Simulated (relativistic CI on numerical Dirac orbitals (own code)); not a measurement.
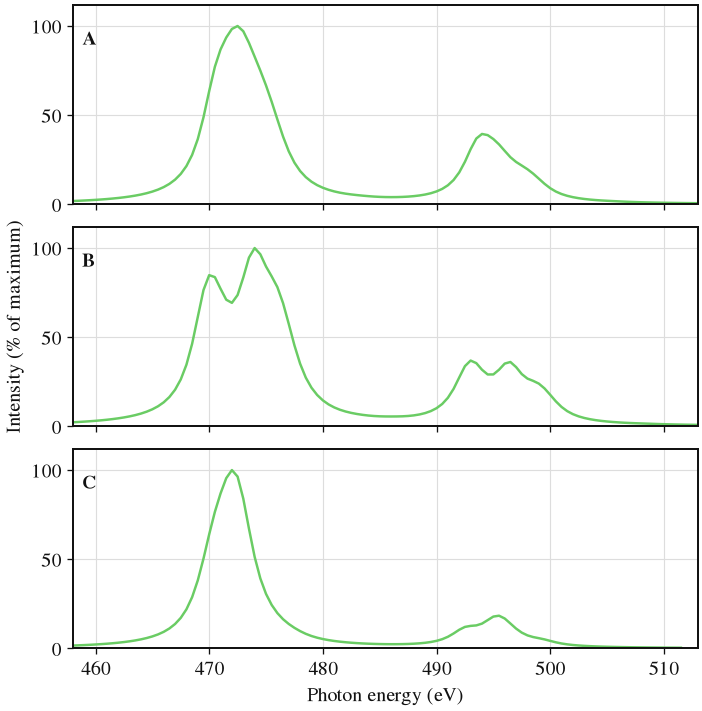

M₂,₃ X-ray absorption of Ru⁵⁺ (ruthenium, Z = 44), [Kr] 4d³, in 3 environments. Multiplet model: relativistic Dirac–Coulomb–Breit theory, one configuration a step, Slater integrals scaled by 0.9, 300 K, Voigt broadening (Lorentzian 3 eV, Gaussian 0.4 eV full widths), computed with a radial Dirac CI code.

(1) a field of D4h symmetry with 10Dq = 40,400, Ds = 720, Dt = 870 cm⁻¹
(2) a field of D4h symmetry with 10Dq = 48,300, Ds = 400, Dt = −360 cm⁻¹
(3) no crystal field (free ion)

Question: Match the spectra to the environments.

Answer: A is (1), maxima at 472.4 eV (100) and 494.1 eV (39); B is (2), maxima at 470.2 eV (85), 474.1 eV (100), 493.1 eV (37) and 496.4 eV (36); C is (3), maxima at 472.0 eV (100) and 495.4 eV (18) (heights in % of each maximum). The ground-state spin is S = 1.50 in all.

Caveat: free-ion energies, so absolute edge positions are off by a few eV from solids.
